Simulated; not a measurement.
# VCuS2 (NaFeO2 type): one cell, many starting occupations

DFT+U has many self-consistent solutions. How far apart do the states of VCuS2 (NaFeO2 type) lie when only the starting occupations change? Cell and atoms stay fixed. The start comes from a prototype table, not from a measured structure.

Method: DFT PBE+U (U = 7 eV, J = 0.9 eV on V d), plane waves, PAW.

3 further runs of the same task are left out: 3 that didn't finish. Runs told in other sessions of the task aren't counted.

### Step 1. Starting point

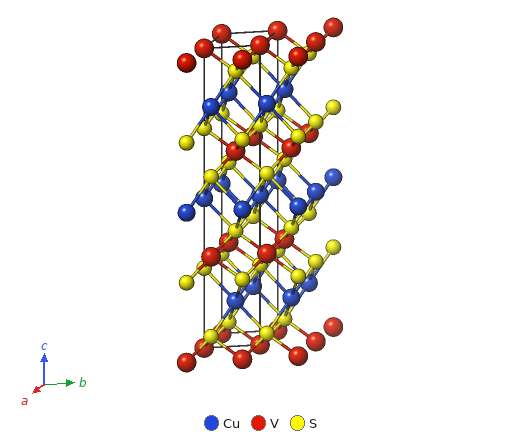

The starting structure, seen slightly off an axis (copper blue, vanadium red, sulfur yellow). 2×2×1 cells are drawn. Atoms on the faces are drawn again on the opposite ones. The cell drawn here is the conventional one.

Structure file:

```xyz
4
Lattice="1.7937 1.0356 6.5118 -1.7937 1.0356 6.5118 0.0000 -2.0712 6.5118" Properties=species:S:1:pos:R:3 pbc="T T T"
Cu    0.0000    0.0000    9.7678
V     0.0000    0.0000    0.0000
S     0.0000    0.0000    5.2101
S     0.0000    0.0000   14.3254
```

Magnetic order typed: ferromagnetic.

The runs: from atoms, symmetry kept, no search; natural orbitals of the symmetric run, filled by rank; random orbitals: single harmonics, first filling; random orbitals: fully mixed, first filling.

### Step 2. From atoms, symmetry kept, no search

input.yaml reads:

```yaml
crystal:
  lattice:
    - [1.79370813, 1.03559787, 6.51184499]
    - [-1.79370813, 1.03559787, 6.51184499]
    - [0.0, -2.07119574, 6.51184499]
  atoms:
    - { symbol: Cu, position: [0.5, 0.5, 0.5] }
    - { symbol: V, position: [0.0, 0.0, 0.0], spin: 2.0 }
    - { symbol: S, position: [0.2667, 0.2667, 0.2667] }
    - { symbol: S, position: [0.7333, 0.7333, 0.7333] }
basis:
  ecutwfc: 420
  ecutrho_ratio: 4
kpoints:
  mp_grid: { grid: [6, 6, 6] }
hamiltonian:
  xc: pbe
  hubbard: { sites: [{ site: 1, l: d, u: 7.0, j: 0.9 }] }
scf:
  occupations: { method: gaussian, width: 0.05 }
  lower_state_search: "off"
  max_iter: 150
output:
  forces: true
  stress: true
  eigenvalues: true
  populations: true
  hubbard: { sites: [{ site: 1, l: d }] }
magnetization:
  spin_polarized: true
```

Started as:

```
> dft run input.yaml --threads 2 --pin off --max-ram 3072MiB --backend cpu --events-out ev --progress --plain --runs-dir out
```

What it wrote:

```text
Warning: RAYON_NUM_THREADS=2 ignored (pool sized by the plan → 2); use --threads N
basis.fft_grid_basis auto: the FFT boxes are laid along the combinations [[1, 0, -1], [0, 1, -1], [0, 0, 1]] of the cell's own vectors, 3.587, 3.587 and 6.833 Å long. The dense box has 24×24×48 points. Along the cell's own vectors, as sized, it would have 48×48×48, 4.00 times as many. Of the 12 symmetry operations that the crystal satisfies within crystal.symmetry.tolerance (time reversal apart; of a slab, those that keep its plane) the dense box along the cell's own vectors carries 12, and the one as laid loses 8 of those. basis.fft_grid_basis: typed keeps the cell's own vectors: state it where this run's energies or levels are differenced outside the engine with another run's, or held beside a run that keeps those vectors.
Cu: projections on atomic orbitals take those of the free atom [Ne] 3s2 3p6 3d10 4s1, of charge +0.00 (hamiltonian.pseudopotentials.projection_atoms); the dataset's partial waves leave at most 2.0e-6 of an orbital's norm unspanned inside its sphere
V: projections on atomic orbitals take those of the free atom [Ne] 3s2 3p6 3d3 4s2, of charge +0.00 (hamiltonian.pseudopotentials.projection_atoms); the dataset's partial waves leave at most 5.8e-7 of an orbital's norm unspanned inside its sphere
S: projections on atomic orbitals take those of the free atom [Ne] 3s2 3p4, of charge +0.00 (hamiltonian.pseudopotentials.projection_atoms); the dataset's partial waves leave at most 1.6e-7 of an orbital's norm unspanned inside its sphere
Engine: dft, aarch64-unknown-linux-gnu
Pseudopotentials: kind: paw
Pseudopotential: Cu, paw, valence charge 19, recommended cutoff 420 eV (normal), Cu.paw
Pseudopotential: V, paw, valence charge 13, recommended cutoff 420 eV (normal), V.paw
Pseudopotential: S, paw, valence charge 6, recommended cutoff 420 eV (normal), S.paw
Functional definition: PBE
  parameter kappa = 0.804
  parameter beta = 0.06672455060314922
  exchange = pbe_x(kappa = kappa, mu = beta*pi^2/3)
  correlation = pbe_c(beta = beta)
Crystal: 4 atoms, lattice volume = 72.577 Å³
Basis set: ecut = 420 eV, 1419 PW (Γ), FFT grids on a1−a3, a2−a3, a3, exchange–correlation on 48×48×96 points (8 copies of the dense FFT grid, shifted against one another)
Bands: 28, of which v1, the nominal top of the filled ones, is band 22 counted from 1 (21 counted from 0)
Symmetry: 12 space group operations
Space group: R-3m (ITA 166), of the structure as read, at distance tolerance 4.2e-5 Å
Magnetic group: BNS 166.97 (UNI 1327), of the structure as read, at distance tolerance 4.2e-5 Å
k-points: 32 of 216
Non-local potential: Cu, projectors of the file, l = 0: 3, l = 1: 2, l = 2: 3, l = 3: 1
Non-local potential: V, projectors of the file, l = 0: 3, l = 1: 2, l = 2: 3, l = 3: 1
Non-local potential: S, projectors of the file, l = 0: 2, l = 1: 2, l = 2: 2
PAW form: soft (Blöchl's): semilocal exchange-correlation on the pseudo side does not see the compensation charge
PAW one-centre angular grid: Cu, 590 points (default); XC on 64 Gauss nodes
PAW one-centre angular grid: V, 590 points (default); XC on 64 Gauss nodes
PAW one-centre angular grid: S, 110 points (default); XC on 64 Gauss nodes
Initial density: superposition of atomic densities (chi_scale 0.1, normalization cell, long waves kept (reshape's long-wave potential 0.10 eV rms))
Starting moments: Σ|m| = 2 μB on 1 of 4 sites
Initial wavefunctions: pseudopotential atomic-orbital guess
Functional: x = pbe(κ = 0.804, μ = 0.2195149727645171), c = pbe(β = 0.06672455060314922)
SCF iter   1: F=—  HF=-11345.822709 eV  |F-HF|=—  |Δ(HF+E_count)|=         —  Δρ=3.49e-1 (↑3.49e-1 ↓2.63e-1)  dr2=4.02e2  dr2_m=1.45e0  M=2.388 μB ∫|m|=3.447 μB  β_m=1.00  ethr=3.10e-3  ⟨swp⟩=5.3  Hψ=7136  notcnv=0
preconditioner: auto → Kerker (q_TF=auto, 2.510 Å⁻¹)  [metal: Δε(μ)=0.004 eV  Ē_g=6.317 eV  σ=0.050 eV  W_gap=0.04  n_scr=22 (ndim 8)  ℏωp=23.1 eV  f_vac=0.000  D(μ)=22.05/eV (n_scr^D=500)]
spin=Collinear: Kerker preconditioning applied to the charge; magnetization (m = ρ↑ − ρ↓) channel mixes plain (no charge-response kernel on spin).
SCF iter   2: F=—  HF=-11355.857049 eV  |F-HF|=—  |Δ(HF+E_count)|=    1.00e1  Δρ=2.19e-1 (↑2.19e-1 ↓1.28e-1)  dr2=5.57e1  dr2_m=2.02e0  M=1.491 μB ∫|m|=1.797 μB  β_m=0.30  ethr=3.10e-3  ⟨swp⟩=4.2  Hψ=6883  notcnv=0  defer=22
SCF iter   3: F=—  HF=-11340.543894 eV  |F-HF|=—  |Δ(HF+E_count)|=    1.53e1  Δρ=1.13e-1 (↑1.13e-1 ↓6.89e-2)  dr2=1.44e1  dr2_m=4.59e-1  M=2.000 μB ∫|m|=2.442 μB  β_m=1.00  ethr=3.10e-3  ⟨swp⟩=3.3  Hψ=5082  notcnv=0  defer=83
SCF iter   4: F=—  HF=-11342.718604 eV  |F-HF|=—  |Δ(HF+E_count)|=    2.17e0  Δρ=2.23e-1 (↑2.23e-1 ↓1.33e-1)  dr2=8.98e1  dr2_m=3.41e0  M=3.484 μB ∫|m|=4.431 μB  β_m=1.00  ethr=3.10e-3  ⟨swp⟩=4.2  Hψ=4985  notcnv=0  defer=46
SCF iter   5: F=—  HF=-11338.217838 eV  |F-HF|=—  |Δ(HF+E_count)|=    4.50e0  Δρ=3.48e-2 (↑3.40e-2 ↓3.48e-2)  dr2=2.72e0  dr2_m=4.16e-1  M=2.586 μB ∫|m|=3.766 μB  β_m=0.30  ethr=3.10e-3  ⟨swp⟩=3.1  Hψ=4483  notcnv=0  defer=61
SCF iter   6: F=—  HF=-11338.767651 eV  |F-HF|=—  |Δ(HF+E_count)|=   5.50e-1  Δρ=6.22e-2 (↑6.22e-2 ↓3.07e-2)  dr2=3.20e0  dr2_m=6.20e-1  M=2.107 μB ∫|m|=3.413 μB  β_m=0.30  ethr=3.10e-3  ⟨swp⟩=2.4  Hψ=3292  notcnv=0  defer=77
Mixer restart at iter 6: flushing history
spin-set hold released at iteration 6 (site moments contracting): the magnetisation degrees of freedom join the quasi-Newton model from the next iteration; the mixer history was flushed
SCF iter   7: F=—  HF=-11338.660327 eV  |F-HF|=—  |Δ(HF+E_count)|=   1.07e-1  Δρ=2.07e-2 (↑2.07e-2 ↓1.56e-2)  dr2=3.25e-1  dr2_m=1.58e-1  M=2.183 μB ∫|m|=3.603 μB  β_m=0.37  ethr=3.10e-3  ⟨swp⟩=2.1  Hψ=3153  notcnv=0  defer=79
SCF iter   8: F=—  HF=-11338.860241 eV  |F-HF|=—  |Δ(HF+E_count)|=   2.00e-1  Δρ=2.05e-2 (↑2.05e-2 ↓1.13e-2)  dr2=3.25e-1  dr2_m=9.29e-2  M=2.131 μB ∫|m|=3.542 μB  β_m=0.50  ethr=7.39e-4  ⟨swp⟩=2.3  Hψ=3133  notcnv=0  defer=77
SCF iter   9: F=—  HF=-11339.224839 eV  |F-HF|=—  |Δ(HF+E_count)|=   3.65e-1  Δρ=2.53e-2 (↑2.53e-2 ↓6.74e-3)  dr2=7.51e-1  dr2_m=6.21e-2  M=2.265 μB ∫|m|=3.620 μB  β_m=0.79  ethr=7.39e-4  ⟨swp⟩=3.4  Hψ=2871  notcnv=0  defer=77
[... 6 lines left out ...]
SCF iter  16: F=—  HF=-11339.285556 eV  |F-HF|=—  |Δ(HF+E_count)|=   5.81e-6  Δρ=7.83e-5 (↑7.83e-5 ↓3.31e-5)  dr2=6.69e-6  dr2_m=7.21e-7  M=2.196 μB ∫|m|=3.460 μB  β_m=0.99  ethr=2.79e-7  ⟨swp⟩=1.8  Hψ=1962  notcnv=0  defer=82
SCF iter  17: F=—  HF=-11339.285560 eV  |F-HF|=—  |Δ(HF+E_count)|=   3.84e-6  Δρ=2.35e-5 (↑2.35e-5 ↓4.97e-6)  dr2=4.94e-7  dr2_m=9.61e-8  M=2.195 μB ∫|m|=3.462 μB  β_m=0.99  ethr=1.52e-8  ⟨swp⟩=2.0  Hψ=2446  notcnv=0  defer=82
SCF iter  18: F=—  HF=-11339.285561 eV  |F-HF|=—  |Δ(HF+E_count)|=   4.51e-7  Δρ=1.41e-5 (↑1.41e-5 ↓4.24e-6)  dr2=1.62e-7  dr2_m=2.00e-8  M=2.195 μB ∫|m|=3.462 μB  β_m=1.00  ethr=1.12e-9  ⟨swp⟩=2.0  Hψ=2770  notcnv=0  defer=82
iter 19 met the thresholds in force, and the SCF goes on: an eigenvalue changes by 0.501 meV, over its tolerance of 0.500 meV (output.eigenvalues, Limitations)
SCF iter  19: F=-11339.285561 eV  HF=-11339.285561 eV  |F-HF|=1.41e-8  |Δ(HF+E_count)|=   7.72e-8  Δρ=5.18e-6 (↑5.18e-6 ↓3.27e-6)  dr2=2.81e-8  dr2_m=7.39e-9  M=2.195 μB ∫|m|=3.462 μB  β_m=1.00  ethr=2.27e-10  ⟨swp⟩=8.5  Hψ=8172  notcnv=0
iter 20 met the thresholds in force, and the SCF goes on: an eigenvalue changes by 1.06 meV, over its tolerance of 0.50 meV (output.eigenvalues, Limitations)
SCF iter  20: F=-11339.285561 eV  HF=-11339.285561 eV  |F-HF|=2.15e-8  |Δ(HF+E_count)|=   9.39e-9  Δρ=4.33e-6 (↑4.33e-6 ↓1.27e-6)  dr2=1.92e-8  dr2_m=2.20e-9  M=2.195 μB ∫|m|=3.462 μB  β_m=1.00  ethr=6.39e-11  ⟨swp⟩=1.9  Hψ=5529  notcnv=0
Mixer restart at iter 20: flushing history
SCF iter  21: F=-11339.285558 eV  HF=-11339.285561 eV  |F-HF|=2.55e-6  |Δ(HF+E_count)|=   2.13e-7  Δρ=4.28e-5 (↑4.28e-5 ↓1.31e-5)  dr2=2.50e-6  dr2_m=1.51e-7  M=2.195 μB ∫|m|=3.462 μB  β_m=1.00  ethr=4.36e-11  ⟨swp⟩=2.5  Hψ=3170  notcnv=0  κ⁻¹=1.0e0(r=1)
SCF iter  22: F=-11339.285561 eV  HF=-11339.285561 eV  |F-HF|=2.63e-9  |Δ(HF+E_count)|=   2.13e-7  Δρ=1.46e-6 (↑1.46e-6 ↓6.15e-7)  dr2=3.14e-9  dr2_m=1.95e-10  M=2.195 μB ∫|m|=3.462 μB  ethr=4.36e-11  ⟨swp⟩=2.0  Hψ=5804  notcnv=0
SCF 1 converged in 22 iterations: F = -11339.285561 eV  dr2 = 3.14e-9
SCF converged after 22 iterations
an eigenvalue changed by more than its tolerance at an iteration that met the thresholds in force, so the SCF went on 2 times, its first undamped step at iteration 20: the last check found none over its tolerance
Magnetization: 2.1949 μB (23.0975 up, 20.9025 down)
Absolute magnetization: 3.4564 μB (∫|ρ↑−ρ↓|, with the PAW one-centre terms)
Spin contamination: 0.6866 ħ² per cell (⟨S²⟩ above its minimum at these occupations)
Per-site moments (μB) at R_I (Å): [(-0.20764396497931187, 1.174630797467061), (2.336566084488879, 1.0090934701307772), (-0.17615992163121746, 1.0090934701307772), (-0.17615992163121763, 1.0090934701307772)]
Free energy (F): -11339.285561 eV
Harris-Foulkes:  -11339.285561 eV  (|F-HF|=2.63e-9)
Internal energy: -11339.280911 eV  (E = F + TS)
E sigma→0 (E₀):  -11339.283236 eV
Entropy (-TS):   -0.004650 eV (-1.162 meV/atom)
Fermi energy:    8.055860 eV
--- Per-component energies (eV) ---
  E_band       = -713.004190
  E_kinetic    = 846.839555
  E_local      = -6956.294806  (includes V_loc(G=0)·N_el)
  E_nonlocal   = 422.705065
  E_hartree    = 3059.548637
  E_xc         = -409.195350
  E_vxc        = -448.910386  (∫ρ·V_xc dr)
  E_hubbard    = 1.922214  (on-site DFT+U / exact-exchange correction)
  E_vhub       = -7.305503  (the Hubbard potential's part of the band-sum identity)
  E_paw        = -3993.392588  (= ΣΔE_a)
  E_vpaw       = -689.139643  (= ΣTr[D̂ρ^β])
  E_aug_tail   = 0.000539  (compensation charges beyond the density's cutoff)
  E_ewald      = -4311.414177
  E_smearing   = -0.004650  (= −TS)
  E_closure    = -0.000000  (closes the sum)
  Σ components = -11339.285561   (vs F -11339.285561, Δ=0.00e0)
--- DFT+U+J on-site energies (Liechtenstein; fll double counting; per corrected site; eV) ---
  site 1 (l=d): U=7.0000  J=0.9000  Tr N=3.6557  E_int=32.757724  E_dc=30.835510  E_U=1.922214
--- Forces (eV/Å), atoms counted from 1 ---
  atom   1  Cu    -0.00000000    -0.00000000    -0.00000000
  atom   2  V     -0.00000000     0.00000000    -0.00000000
  atom   3  S     -0.00000000    -0.00000000    -2.62215916
  atom   4  S      0.00000000     0.00000000     2.62215916
  max |Σ_I F_I| component: 8.88e-16 eV/Å
--- Stress (GPa, compression-positive) ---
        5.659180       0.000000       0.000000
        0.000000       5.659180      -0.000000
        0.000000      -0.000000      -3.067092
  P = ⅓ Tr σ = 2.7504 GPa (27.504 kbar)
--- Band table (eV; the first three rows and the last of 64) ---
  k-point 0 ↑: bands = ["-102.9319", "-60.3520", "-60.3520", "-60.3268", "-55.3548", "-29.2545", "-29.2451", "-29.2451", "-4.9358", "-3.4460", "2.3400", "4.8555", "4.8555", "6.1505", "6.5728", "6.5728", "6.9285", "6.9285", "7.0357", "7.4594", "7.6967", "7.6967", "8.2186", "8.2186", "10.5570", "13.6098", "13.6273", "13.6273"]
  k-point 1 ↑: bands = ["-102.9319", "-60.3522", "-60.3520", "-60.3268", "-55.3538", "-29.2563", "-29.2527", "-29.2477", "-4.6584", "-3.3327", "2.7294", "4.2728", "5.0465", "6.1455", "6.2507", "6.4906", "6.5232", "6.8846", "6.9369", "7.0988", "7.3734", "7.5297", "8.2410", "8.3163", "11.1450", "12.9848", "13.4211", "14.6659"]
  k-point 2 ↑: bands = ["-102.9318", "-60.3526", "-60.3521", "-60.3267", "-55.3521", "-29.2782", "-29.2529", "-29.2491", "-3.9705", "-3.1428", "3.1362", "3.8705", "4.6808", "5.4668", "5.7871", "6.2830", "6.6227", "6.8122", "6.8969", "7.1159", "7.2046", "7.2349", "8.0346", "8.0664", "11.1202", "13.2866", "13.9306", "14.2592"]
  k-point 31 ↓: bands = ["-103.2131", "-60.6228", "-60.6228", "-60.6057", "-52.8886", "-26.8140", "-26.8048", "-26.8048", "-4.8768", "-3.8594", "4.5980", "4.8181", "6.3015", "6.3015", "6.5393", "6.5393", "6.7109", "6.7263", "6.7263", "8.3444", "8.3444", "12.1194", "13.3003", "13.3003", "13.8288", "14.4803", "14.5531", "14.5531"]
Occupation matrices written to <dir>
--- Löwdin populations: 4 sites ---
  site symbol       q [e]    m [muB]
     0     Cu     18.3367    -0.1592
     1      V     12.1622     2.8559
     2      S      6.6492    -0.2693
     3      S      6.6492    -0.2693
  spilling = 0.004608 (of n_electrons = 44.000000)
--- Occupation matrices: 1 shell (run DFT+U table (all-electron-ortho-atomic); ε = 1.32e-3) ---
  V1 d_3D: site group D3d (-3m)
  V1 d_3D up     Tr n = 3.2351  λ = 0.174 0.174 0.957 0.965 0.965  [2× xz 0.33 (Eg 1.00) Eg(1.00) | z2 1.00 (T2g 1.00) A1g(1.00) | 2× x2-y2 0.33 (T2g 1.00) Eg(1.00)]
  V1 d_3D dn     Tr n = 0.4206  λ = 0.027 0.031 0.031 0.166 0.166  [z2 1.00 (T2g 1.00) A1g(1.00) | 2× x2-y2 0.32 (T2g 1.00) Eg(1.00) | 2× xz 0.32 (Eg 1.00) Eg(1.00)]
  Tr n, λ and their labels are of the run-group-symmetrised matrices; stabiliser: 12 of 24 elements of G0×{1,Θ} (closed), max defect 2.1e-15 at τ = 2.8e-4
```

Wall time 22 s (2 threads of Arm Neoverse N1, shared host); peak memory 0.47 GiB.

It ends with no gap, pressure 2.8 GPa, moments in spheres Cu -0.21; V 2.34; S -0.18 μB, largest force component 2.62 eV/Å, 12 symmetry operations imposed.

How the shells are filled (orbitals counted by the eigenvalues of the occupation matrices):

```
        shell  channel  electrons  over 0.8  0.2 to 0.8  under 0.2
V 3d (atom 2)       up       3.24         3           0          2
V 3d (atom 2)     down       0.42         0           0          5
```

(Continued in part 2 of 4.)
